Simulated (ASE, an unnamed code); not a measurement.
# Twisted 1T-ZrS2 monolayer on bilayer, 6.01° (819 atoms): support functions against a reference, part 2 of 2

Aim: test how closely localised support functions follow the reference on twisted 1T-ZrS2 monolayer on bilayer, 6.01° (819 atoms), and at what cost. A setting counts as converged where the r.m.s. difference of forces stays under 1 % of the r.m.s. force.

unnamed code; Kohn-Sham DFT, PBEsol, PAW (set soft_2), localised support functions (medium).

The cell: 273 Zr and 546 S. The functional has no dispersion term. Beside vacuum, support functions can miss their usual error bounds without a warning. The Brillouin zone is sampled at Γ only, in a cell whose shortest periodic width is 30 Å.

So far: Set-up; Support functions medium; Structure statistics.

### Step 3. Structure statistics (continued)

The surroundings of S777, which bears the longest force, nearest first, numbered as they follow in the input and with coordinates relative to it.

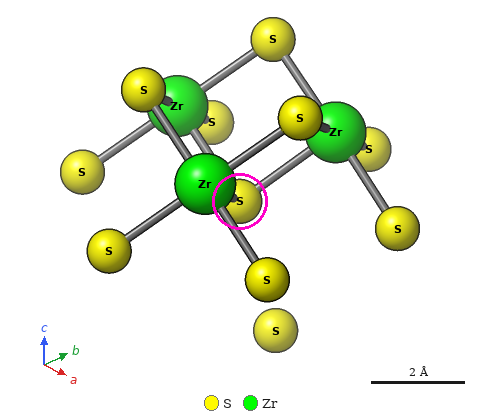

The atoms of the table, within 3.7 Å (arrows a, b, c point along x, y, z); some may hide others; the central atom is ringed.

```csv
atom,x,y,z,distance (Å),bonds,Fx,Fy,Fz (eV/Å)
S777,0.00,0.00,0.00,0.00,3,-0.057,-0.023,0.594
Zr775,-2.11,0.10,1.48,2.58,6,0.108,0.029,-0.110
Zr550,0.95,-1.89,1.49,2.59,6,-0.102,0.032,-0.258
Zr553,1.14,1.78,1.51,2.60,6,0.056,-0.179,-0.331
S515,0.56,0.55,-3.17,3.26,3,0.062,-0.010,-0.273
S551,2.08,-0.13,2.93,3.60,3,0.080,0.040,-0.098
S776,-0.98,1.88,2.93,3.61,3,-0.019,0.014,-0.133
S773,-1.15,-1.78,2.94,3.63,3,-0.062,0.060,-0.259
S549,0.18,3.65,0.03,3.65,3,0.086,0.015,0.295
S555,3.24,1.68,0.01,3.65,3,0.025,-0.090,0.589
S552,3.07,-2.00,0.00,3.66,3,-0.089,-0.014,0.361
S753,-3.27,-1.64,0.02,3.66,3,-0.079,-0.126,0.311
S774,-0.21,-3.66,0.02,3.66,3,-0.008,0.005,0.338
S756,-3.08,1.99,0.00,3.67,3,0.023,-0.101,0.441
```

The column of bonds counts only the pairs S-Zr within 3.28 Å; other neighbours, such as metal atoms beside each other in a compound, aren't counted, and periodic images can show an atom twice.

### Step 4. Truncated density matrix

Cutting the density matrix at a range is meant to remove the step that grows fastest with size; it needs a cell with a gap.

This step: Kohn-Sham DFT, PBEsol, PAW (set soft_2), localised support functions (medium), truncated density matrix (unnamed code).

Contents of input.yaml:

```yaml
crystal:
  lattice:
    - [34.9142, 0.0, 0.0]
    - [-17.4571, 30.23658, 0.0]
    - [0.0, 0.0, 29.16]
  atoms:
    [... the 819 atom lines of step 2 ...]
kpoints:
  mp_grid: { grid: [1, 1, 1] }
hamiltonian:
  xc: pbesol
scf:
  occupations: { method: fixed }
  eigensolver:
    kind:
      support_functions: { accuracy: medium, density_matrix: { truncated: {} } }
  mixing: { beta: 0.2 }
  max_iter: 150
output:
  forces: true
```

Started as:

```console
$ dft run input.yaml --threads 32 --pin off --max-ram 143360MiB --backend cuda --events-out ev --progress --plain --runs-dir out
```

Numbers of over 12 decimals in the logs are rounded to 6 here.

The log of the run:

```text
[...]
GPU FFT provider: cuFFT
GPU libraries: cuBLAS 13.8.1, cuFFT 12.4.0, cuSOLVER 12.3.2
[...]
Crystal: 819 atoms, lattice volume = 30783.804 Å³
Basis set: ecut = 420 eV, 601939 PW (Γ), exchange–correlation on 480×480×400 points (8 copies of the dense FFT grid, shifted against one another)
Bands: 3370, of which v1, the nominal top of the filled ones, is band 3276 counted from 1 (3275 counted from 0)
Symmetry: 1 space group operations
k-points: 1
[...]
GPU buffer pool allocated for 11520000 grid points (all kernels)
Eigensolver: Support functions (medium, 144×144×120 points, laid for a spacing of at most 0.257060 Å, radius 4.287498 Å, up to 4.324654 Å in less dense regions, 539 sites without an atom, 2 species' potentials softened for the grid, 0 wholly corrected for its errors in the mean over positions, [...]
[...]
SCF iter   1: F=—  HF=-1611467.402733 eV  |F-HF|=—  |Δ(HF+E_count)|=         —  Δρ=3.49e-2  dr2=6.33e2  ethr=1.00e-1
[...]
SCF iter  24: F=-1611550.084121 eV  HF=-1611550.084120 eV  |F-HF|=1.32e-6  |Δ(HF+E_count)|=   2.51e-4  Δρ=3.23e-6  dr2=4.68e-6  ethr=1.61e-10
WARN: states of the grid below an occupied one that the support functions miss were sought only among those that the levels near the highest filled one couple to: one that couples little to each, as a local one in a large cell, is not found (with such a state the run ended in a higher one, [...]
SCF 1 converged in 24 iterations: F = -1611550.260329 eV  dr2 = 4.68e-6
[...]
SCF converged after 24 iterations
[...]
Free energy (F): -1611550.260329 eV
[...]
Internal energy: -1611550.260329 eV  (E = F + TS)
E sigma→0 (E₀):  -1611550.260329 eV
Fermi energy:    1.631555 eV
[...]
--- Forces (eV/Å), atoms counted from 1 ---
[... 819 lines of forces left out ...]
  max |Σ_I F_I| component: 1.69e-2 eV/Å
```

Elapsed: 29 s, on 1 × NVIDIA GB200 with 32 threads of Arm Neoverse V2, shared host; peak memory 5.7 GiB; 68 s of CPU time.

That memory is the host's; the program planned up to 32.4 GiB on the GPU.

The program notes that the search for missed states was only partial.

Forces differ from the reference by 0.084 meV/Å r.m.s., 0.049 % of their size, well within a tolerance of 1 %. It took 1.1 times the reference's time.

### Step 5. All settings compared

Each row is set against the support-function reference (Kohn-Sham DFT, PBEsol, PAW (set soft_2), localised support functions (medium); r.m.s. force component 0.171 eV/Å). Energies are set beside the reference only for runs with its functional, potentials and electron count. Times are for 1 × NVIDIA GB200 with 32 threads of Arm Neoverse V2, shared host.

```
                     run  Δ force, r.m.s. (meV/Å)  share of r.m.s. force (%)  Δ energy (meV/atom)  cycles  time  host memory (GiB)  planned on the GPU (GiB)
               reference                        -                          -                    -      20  26 s                5.9                        26
truncated density matrix                    0.084                     0.0493               0.0075      24  29 s                5.7                        32
```

### Step 6. Results

| Quantity | Value |
| --- | --- |
| free energy per atom | -1967.7048 eV/atom |
| r.m.s. force component | 0.1708 eV/Å |
| gap (highest filled to lowest empty level) | 0.9437 eV |
| wall time of the 2 DFT runs | 55 s |

In words: Of the numerical variants, truncated density matrix (0.049 %) stays within 1 % of the reference.

Between filled and empty levels lie 0.944 eV (at Γ alone); a semilocal functional tends to put such gaps too low. With the cutoffs above, all S atoms have 3 and all Zr atoms have 6 bonded neighbours.

What to keep in mind: The geometry was built by rule, was displaced at random and isn't relaxed at this level: its force components are 0.17 eV/Å r.m.s.

[Logs are printed without paths, hosts, clocks, repeated set-up lines and the standing remarks that a program may print on its own settings, such as how far it seeks lower states.]

[Hosts, paths, dates, database ids (printed as entryN), source tags and the programs' standing remarks are cut or masked in the printed files.]
